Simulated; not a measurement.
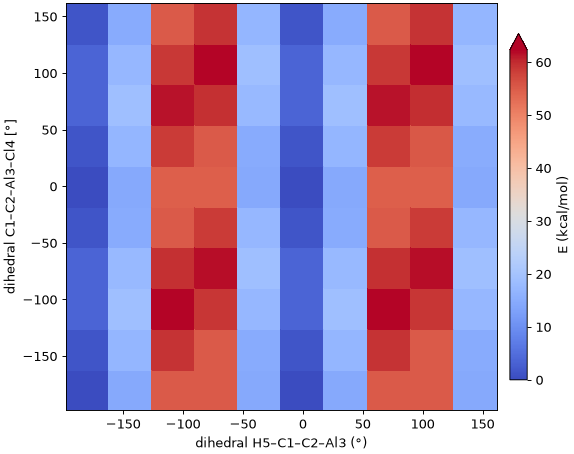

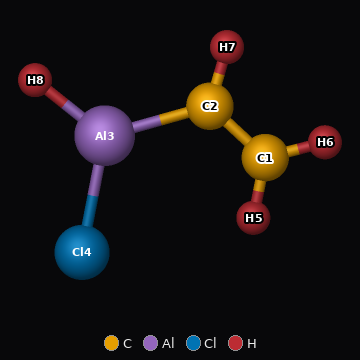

Energy landscape of C2H4AlCl, SMILES C=[CH][AlH][Cl]. The first coordinate is: dihedral H5–C1–C2–Al3; the second: dihedral C1–C2–Al3–Cl4. Nothing is relaxed (all other coordinates rigid). The scan uses a 10 × 10 grid. Points are written as (first, second). All energies are given in kcal/mol relative to the lowest grid point. The dihedral twists a double bond; near 90° a spin-restricted reference is unreliable. Computed with RKS r2SCAN0-D4/def2-TZVP.

Drawn: one coloured cell a grid point, one colour for all values above the top of the scale. The second picture is the structure at the lowest point.

**Where are the lowest and the highest points?**

The lowest grid point is at (0°, 0°). Some other grid points that lie below all their computed neighbours, which need not make them true minima: (−180°, 0°) (0.022 kcal/mol higher); (0°, −180°) (0.047 kcal/mol higher); (−180°, −180°) (0.07 kcal/mol higher). The highest grid point, (108°, 108°), lies 62.3 kcal/mol above the lowest.

Grid values (kcal/mol):

| dihedral C1–C2–Al3–Cl4 ↓, dihedral H5–C1–C2–Al3 → | −180 | −144 | −108 | −72 | −36 | 0 | 36 | 72 | 108 | 144 |
| --- | --- | --- | --- | --- | --- | --- | --- | --- | --- | --- |
| 144 | 1.4 | 14.7 | 55.0 | 59.2 | 17.0 | 1.3 | 14.7 | 55.0 | 59.2 | 17.0 |
| 108 | 3.5 | 17.2 | 58.9 | 62.3 | 18.9 | 3.5 | 17.2 | 58.9 | 62.3 | 18.9 |
| 72 | 3.6 | 18.8 | 61.5 | 59.6 | 17.6 | 3.6 | 18.8 | 61.5 | 59.6 | 17.6 |
| 36 | 1.4 | 17.0 | 58.5 | 55.2 | 14.8 | 1.4 | 17.0 | 58.5 | 55.2 | 14.9 |
| 0 | 0.0 | 14.5 | 54.6 | 54.6 | 14.5 | 0.0 | 14.5 | 54.6 | 54.7 | 14.5 |
| −36 | 1.4 | 14.8 | 55.2 | 58.6 | 17.0 | 1.4 | 14.8 | 55.2 | 58.6 | 17.0 |
| −72 | 3.6 | 17.6 | 59.6 | 61.6 | 18.8 | 3.6 | 17.6 | 59.5 | 61.6 | 18.8 |
| −108 | 3.5 | 18.9 | 62.2 | 58.9 | 17.3 | 3.5 | 18.9 | 62.2 | 58.9 | 17.3 |
| −144 | 1.4 | 17.0 | 59.2 | 55.1 | 14.7 | 1.3 | 17.0 | 59.1 | 55.1 | 14.7 |
| −180 | 0.1 | 14.5 | 55.0 | 55.1 | 14.5 | 0.0 | 14.5 | 55.0 | 55.1 | 14.5 |

The input of one point:

```yaml
crystal:
  periodic: [false, false, false]
  atoms:
    - { symbol: C, position_ang: [-0.358641, 1.298282, -0.308935] }
    - { symbol: C, position_ang: [0.456158, 0.476567, 0.350494] }
    - { symbol: Al, position_ang: [0.277527, -1.433306, 0.212359] }
    - { symbol: Cl, position_ang: [-1.258688, -2.147948, -1.023955] }
    - { symbol: H, position_ang: [-1.150682, 0.924965, -0.946338] }
    - { symbol: H, position_ang: [-0.276582, 2.37727, -0.246139] }
    - { symbol: H, position_ang: [1.222832, 0.937375, 0.966318] }
    - { symbol: H, position_ang: [1.179062, -2.4904, 0.941875] }
basis:
  gaussian: { orbitals: def2-TZVP }
hamiltonian:
  xc: { name: r2SCAN0 }
  dispersion: d4
output:
  forces: true
```

Each point was launched as `dft run input.yaml --threads 1 --pin off --max-ram 2560MiB --backend cpu --events-out ev --progress --plain --runs-dir out`. The whole map (100 points run) took 6.9 min on 1 thread of AMD EPYC 9R45 96-Core Processor (Zen 5) (shared host).
